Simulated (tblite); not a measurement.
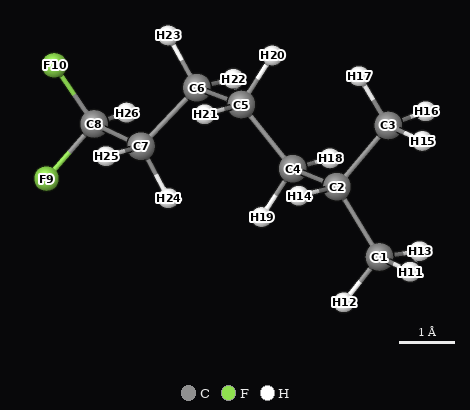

Figure 1. The input geometry (ball-and-stick view, seen at a tilt; atoms are numbered from 1 in the order of the input). Bond lengths as drawn: C–C 1.52 to 1.55 Å, C–F 1.35 to 1.36 Å and C–H 1.09 to 1.11 Å.

**Geometry relaxation of C$_{8}$H$_{16}$F$_{2}$ (part 1 of 2)**

System: C$_{8}$H$_{16}$F$_{2}$.
Method: GFN2-xTB geometry optimisation, gas phase (tblite 0.8.0).

Log
```
step      E/eV     max force
  0    -946.24275    0.930
  1    -946.29590    0.323
  2    -946.30549    0.174
  3    -946.31066    0.134
  4    -946.31333    0.087
  5    -946.31465    0.060
  6    -946.31565    0.081
  7    -946.31637    0.063
  8    -946.31674    0.031
  9    -946.31674    0.031
 10    -946.31686    0.024
 11    -946.31709    0.030
 12    -946.31721    0.031
 13    -946.31743    0.034
 14    -946.31759    0.034
 15    -946.31777    0.025
 16    -946.31792    0.025
 17    -946.31805    0.020
 18    -946.31813    0.018
 19    -946.31820    0.018
 20    -946.31825    0.015
 21    -946.31830    0.016
 22    -946.31835    0.016
 23    -946.31841    0.016
 24    -946.31847    0.019
 25    -946.31854    0.020
 26    -946.31863    0.020
 27    -946.31871    0.019
 28    -946.31879    0.018
 29    -946.31886    0.014
 30    -946.31889    0.013
 31    -946.31892    0.011
 32    -946.31895    0.012
 33    -946.31898    0.014
 34    -946.31901    0.017
 35    -946.31904    0.018
 36    -946.31907    0.015
 37    -946.31911    0.013
 38    -946.31913    0.011
 39    -946.31916    0.011
 40    -946.31917    0.012
 41    -946.31919    0.012
 42    -946.31922    0.014
 43    -946.31924    0.010
 44    -946.31926    0.008
 45    -946.31927    0.008
 46    -946.31929    0.009
 47    -946.31930    0.008
 48    -946.31931    0.007
 49    -946.31932    0.007
 50    -946.31933    0.007
 51    -946.31934    0.008
 52    -946.31935    0.006
 53    -946.31936    0.006
 54    -946.31937    0.006
 55    -946.31938    0.008
 56    -946.31939    0.007
 57    -946.31939    0.005
 58    -946.31940    0.005
 59    -946.31940    0.007
 60    -946.31941    0.009
 61    -946.31942    0.008
 62    -946.31944    0.007
 63    -946.31945    0.006
 64    -946.31945    0.006
 65    -946.31946    0.007
 66    -946.31947    0.006
 67    -946.31948    0.007
 68    -946.31949    0.007
 69    -946.31950    0.007
 70    -946.31951    0.006
 71    -946.31952    0.005
 72    -946.31952    0.004
 73    -946.31953    0.005
 74    -946.31953    0.008
 75    -946.31954    0.009
 76    -946.31955    0.008
 77    -946.31955    0.005
 78    -946.31956    0.005
 79    -946.31956    0.005
 80    -946.31957    0.005
 81    -946.31958    0.004
 82    -946.31958    0.005
 83    -946.31958    0.004
 84    -946.31959    0.005
 85    -946.31959    0.005
 86    -946.31960    0.004
```

Trajectory as extended XYZ (Å, eV, eV/Å), 12 frames, from step=0 to step=86
```
26
Properties=species:S:1:pos:R:3:forces:R:3 step=0 energy=-946.24275
C    -2.9182   -1.2567   -0.6421   -0.6630  -0.0290   0.1980
C    -2.0336   -0.0377   -0.9151    0.2550  -0.3000   0.4530
C    -2.7592    1.2354   -0.5139   -0.6350   0.5530   0.1080
C    -0.6961   -0.1999   -0.1589   -0.1600  -0.2830   0.3680
C     0.3322    0.8761   -0.4787   -0.0320   0.3320  -0.3170
C     1.6600    0.7008    0.2493    0.3570   0.3820   0.3290
C     2.4547   -0.5250   -0.2016   -0.4840  -0.3330   0.1490
C     3.8184   -0.5912    0.4787   -0.6690  -0.3410  -0.5480
F     4.4681   -1.7138    0.0575    0.0970   0.1790   0.2160
F     4.5657    0.4605    0.0969    0.3120   0.1120   0.1150
H    -3.8681   -1.1744   -1.2019    0.4410  -0.0080   0.2590
H    -2.4372   -2.1834   -0.9525    0.0450   0.0970   0.0470
H    -3.1773   -1.3411    0.4327    0.2320   0.1070  -0.5920
H    -1.8172   -0.0076   -1.9850    0.0100   0.0540  -0.0830
H    -3.7479    1.2972   -1.0099    0.4940  -0.1300   0.2410
H    -2.9380    1.2903    0.5762    0.1750  -0.1370  -0.5370
H    -2.2087    2.1332   -0.8156   -0.0510  -0.2540   0.1080
H    -0.8813   -0.2177    0.9314   -0.0570   0.1510  -0.3720
H    -0.2788   -1.1859   -0.3971   -0.0760   0.1470  -0.1300
H    -0.0618    1.8612   -0.2040   -0.0180  -0.1620   0.0200
H     0.5088    0.9055   -1.5635    0.0040  -0.0910   0.1850
H     1.4825    0.6541    1.3338   -0.0330  -0.1220  -0.1930
H     2.2777    1.6065    0.0886   -0.2130  -0.3890  -0.0660
H     1.8995   -1.4562    0.0247    0.3250   0.3980   0.0140
H     2.5978   -0.4927   -1.2810    0.1250   0.0460  -0.0600
H     3.7370   -0.6150    1.5717    0.2190   0.0220   0.0860
26
Properties=species:S:1:pos:R:3:forces:R:3 step=7 energy=-946.31637
C    -2.9247   -1.2535   -0.6405   -0.0140  -0.0170   0.0170
C    -2.0295   -0.0414   -0.9007   -0.0200  -0.0030  -0.0080
C    -2.7646    1.2400   -0.5137   -0.0170   0.0240   0.0220
C    -0.6998   -0.2015   -0.1516   -0.0040   0.0000   0.0120
C     0.3264    0.8825   -0.4805    0.0180   0.0020   0.0030
C     1.6570    0.7051    0.2543    0.0230  -0.0110   0.0040
C     2.4385   -0.5250   -0.2078   -0.0040  -0.0030   0.0050
C     3.7980   -0.5963    0.4642   -0.0050  -0.0150  -0.0080
F     4.4727   -1.7074    0.0712   -0.0080  -0.0080  -0.0050
F     4.5764    0.4554    0.1087    0.0230   0.0270  -0.0200
H    -3.8573   -1.1677   -1.1957    0.0380   0.0100   0.0160
H    -2.4314   -2.1739   -0.9476    0.0050   0.0230   0.0060
H    -3.1657   -1.3321    0.4182    0.0170   0.0190  -0.0120
H    -1.8158   -0.0028   -1.9734    0.0300   0.0100  -0.0540
H    -3.7348    1.2814   -1.0060    0.0320  -0.0160   0.0080
H    -2.9278    1.2787    0.5616    0.0090  -0.0170  -0.0030
H    -2.2030    2.1224   -0.8101   -0.0050  -0.0160   0.0060
H    -0.8925   -0.1987    0.9241   -0.0090   0.0020  -0.0040
H    -0.2851   -1.1771   -0.4138   -0.0070   0.0080   0.0180
H    -0.0754    1.8571   -0.2009   -0.0150  -0.0050  -0.0150
H     0.5117    0.8935   -1.5567   -0.0170  -0.0010  -0.0060
H     1.4741    0.6382    1.3301   -0.0080  -0.0170  -0.0250
H     2.2756    1.5885    0.0765   -0.0270  -0.0100   0.0110
H     1.9053   -1.4450    0.0350    0.0130   0.0090  -0.0190
H     2.5996   -0.4854   -1.2879   -0.0240  -0.0040   0.0210
H     3.7510   -0.6123    1.5635   -0.0260   0.0100   0.0300
26
Properties=species:S:1:pos:R:3:forces:R:3 step=15 energy=-946.31777
C    -2.9198   -1.2506   -0.6405   -0.0090  -0.0130  -0.0030
C    -2.0258   -0.0398   -0.9057   -0.0170  -0.0040   0.0090
C    -2.7627    1.2385   -0.5121   -0.0030   0.0120   0.0000
C    -0.7005   -0.2008   -0.1511    0.0020  -0.0050   0.0060
C     0.3258    0.8809   -0.4824    0.0060   0.0080   0.0050
C     1.6550    0.7031    0.2541    0.0010  -0.0070   0.0040
C     2.4381   -0.5251   -0.2081   -0.0120   0.0000  -0.0200
C     3.7973   -0.5951    0.4637   -0.0110  -0.0040  -0.0120
F     4.4697   -1.7082    0.0730   -0.0020  -0.0090   0.0170
F     4.5786    0.4541    0.1049    0.0010   0.0090   0.0000
H    -3.8524   -1.1650   -1.1936    0.0040  -0.0010  -0.0010
H    -2.4266   -2.1710   -0.9453    0.0040   0.0010   0.0020
H    -3.1579   -1.3235    0.4191    0.0140   0.0090  -0.0110
H    -1.8088    0.0010   -1.9795    0.0030   0.0020   0.0090
H    -3.7322    1.2783   -1.0039    0.0040  -0.0050   0.0040
H    -2.9242    1.2709    0.5637    0.0080  -0.0110  -0.0100
H    -2.2036    2.1225   -0.8061    0.0030   0.0080   0.0070
H    -0.8982   -0.1960    0.9234   -0.0060   0.0230   0.0060
H    -0.2867   -1.1783   -0.4049    0.0070  -0.0080  -0.0080
H    -0.0775    1.8554   -0.2061   -0.0090   0.0090   0.0050
H     0.5062    0.8919   -1.5595    0.0130  -0.0160   0.0010
H     1.4693    0.6305    1.3285   -0.0160  -0.0040  -0.0030
H     2.2701    1.5896    0.0822   -0.0010  -0.0160   0.0030
H     1.9083   -1.4475    0.0309   -0.0050   0.0070   0.0130
H     2.5938   -0.4864   -1.2878    0.0110   0.0110  -0.0180
H     3.7439   -0.6068    1.5638    0.0090   0.0050  -0.0030
26
Properties=species:S:1:pos:R:3:forces:R:3 step=23 energy=-946.31841
C    -2.9166   -1.2498   -0.6420   -0.0050  -0.0100   0.0000
C    -2.0239   -0.0388   -0.9080   -0.0110  -0.0020   0.0060
C    -2.7610    1.2379   -0.5112   -0.0070   0.0080   0.0010
C    -0.7014   -0.1990   -0.1496    0.0050  -0.0020   0.0010
C     0.3255    0.8802   -0.4837    0.0100   0.0080  -0.0040
C     1.6522    0.7002    0.2546    0.0060   0.0010   0.0080
C     2.4367   -0.5249   -0.2122   -0.0070  -0.0040  -0.0030
C     3.7948   -0.5941    0.4615   -0.0020  -0.0020   0.0000
F     4.4663   -1.7111    0.0806    0.0000  -0.0010   0.0010
F     4.5778    0.4527    0.0990    0.0060   0.0000  -0.0080
H    -3.8501   -1.1670   -1.1938    0.0030   0.0010   0.0000
H    -2.4225   -2.1705   -0.9441    0.0040  -0.0010  -0.0020
H    -3.1507   -1.3181    0.4185   -0.0040  -0.0060  -0.0050
H    -1.8040    0.0032   -1.9809   -0.0040   0.0010   0.0030
H    -3.7310    1.2775   -1.0016   -0.0050   0.0020   0.0010
H    -2.9204    1.2636    0.5649   -0.0040   0.0010  -0.0020
H    -2.2039    2.1246   -0.8006    0.0040   0.0010   0.0000
H    -0.9023   -0.1858    0.9243   -0.0020   0.0040   0.0040
H    -0.2871   -1.1774   -0.3984    0.0020  -0.0130   0.0030
H    -0.0787    1.8551   -0.2100    0.0060   0.0130  -0.0060
H     0.5090    0.8855   -1.5598    0.0020   0.0010  -0.0140
H     1.4604    0.6213    1.3271    0.0040  -0.0010   0.0100
H     2.2689    1.5863    0.0891   -0.0020   0.0050   0.0070
H     1.9073   -1.4469    0.0278   -0.0040  -0.0120  -0.0060
H     2.5932   -0.4830   -1.2920    0.0040   0.0030  -0.0030
H     3.7404   -0.5992    1.5613    0.0000   0.0070   0.0080
26
Properties=species:S:1:pos:R:3:forces:R:3 step=31 energy=-946.31892
C    -2.9145   -1.2526   -0.6434   -0.0010  -0.0010   0.0020
C    -2.0250   -0.0382   -0.9068   -0.0040   0.0020  -0.0010
C    -2.7628    1.2378   -0.5089   -0.0050   0.0030   0.0040
C    -0.7020   -0.1940   -0.1480   -0.0010   0.0020   0.0050
C     0.3285    0.8811   -0.4872    0.0020   0.0020  -0.0010
C     1.6509    0.6970    0.2579    0.0030   0.0000   0.0020
C     2.4354   -0.5256   -0.2154    0.0040   0.0010  -0.0030
C     3.7923   -0.5938    0.4601    0.0070   0.0010   0.0000
F     4.4620   -1.7160    0.0923   -0.0040  -0.0080   0.0020
F     4.5777    0.4470    0.0851    0.0100   0.0030  -0.0030
H    -3.8474   -1.1721   -1.1964    0.0040   0.0020  -0.0030
H    -2.4165   -2.1712   -0.9461    0.0010   0.0030  -0.0020
H    -3.1509   -1.3238    0.4163    0.0000  -0.0030   0.0010
H    -1.8049    0.0049   -1.9793   -0.0020   0.0020  -0.0070
H    -3.7327    1.2809   -0.9991    0.0010  -0.0040  -0.0050
H    -2.9228    1.2609    0.5670   -0.0060   0.0030   0.0050
H    -2.2033    2.1242   -0.7950   -0.0020  -0.0010  -0.0010
H    -0.9039   -0.1715    0.9255   -0.0020  -0.0010   0.0090
H    -0.2890   -1.1757   -0.3875    0.0000   0.0020  -0.0020
H    -0.0716    1.8603   -0.2222   -0.0030   0.0010   0.0020
H     0.5168    0.8796   -1.5628   -0.0020  -0.0050  -0.0050
H     1.4548    0.6099    1.3293   -0.0060  -0.0020   0.0010
H     2.2694    1.5839    0.1037   -0.0020   0.0020  -0.0050
H     1.9052   -1.4497    0.0157    0.0070  -0.0020   0.0040
H     2.5952   -0.4759   -1.2943    0.0010   0.0010  -0.0060
H     3.7379   -0.5849    1.5600   -0.0010  -0.0020   0.0060
26
Properties=species:S:1:pos:R:3:forces:R:3 step=39 energy=-946.31916
C    -2.9131   -1.2533   -0.6442   -0.0020  -0.0010   0.0000
C    -2.0264   -0.0364   -0.9041    0.0000   0.0000  -0.0040
C    -2.7668    1.2383   -0.5067   -0.0010   0.0010   0.0000
C    -0.7033   -0.1907   -0.1452   -0.0020  -0.0030   0.0010
C     0.3292    0.8810   -0.4888   -0.0030  -0.0040   0.0010
C     1.6505    0.6956    0.2584   -0.0020   0.0000  -0.0020
C     2.4382   -0.5241   -0.2173    0.0020  -0.0010  -0.0010
C     3.7946   -0.5934    0.4593    0.0070  -0.0020   0.0010
F     4.4581   -1.7220    0.0999    0.0010  -0.0080  -0.0020
F     4.5866    0.4402    0.0785    0.0020   0.0040  -0.0010
H    -3.8445   -1.1729   -1.1996   -0.0040  -0.0020   0.0010
H    -2.4120   -2.1695   -0.9489    0.0000   0.0000  -0.0010
H    -3.1513   -1.3285    0.4147   -0.0010   0.0010   0.0020
H    -1.8075    0.0083   -1.9769    0.0090   0.0030  -0.0050
H    -3.7347    1.2798   -1.0010   -0.0010   0.0020   0.0000
H    -2.9304    1.2621    0.5687   -0.0050  -0.0020   0.0010
H    -2.2063    2.1244   -0.7917   -0.0060   0.0040   0.0020
H    -0.9054   -0.1652    0.9284    0.0020   0.0020   0.0020
H    -0.2907   -1.1731   -0.3821   -0.0020  -0.0040   0.0020
H    -0.0690    1.8622   -0.2279    0.0010  -0.0030  -0.0020
H     0.5174    0.8730   -1.5645   -0.0010   0.0030   0.0020
H     1.4499    0.6037    1.3286    0.0070   0.0050   0.0000
H     2.2681    1.5839    0.1083    0.0000  -0.0010   0.0020
H     1.9120   -1.4510    0.0121   -0.0070   0.0030   0.0010
H     2.5973   -0.4718   -1.2962    0.0060   0.0000  -0.0030
H     3.7384   -0.5779    1.5591    0.0020   0.0040   0.0040
```

Timing: the GFN2-xTB geometry optimisation behind this (26 atoms in its input) took 0.54 s of wall time on one thread of Arm Neoverse V2. The host was shared, so the time is rough.
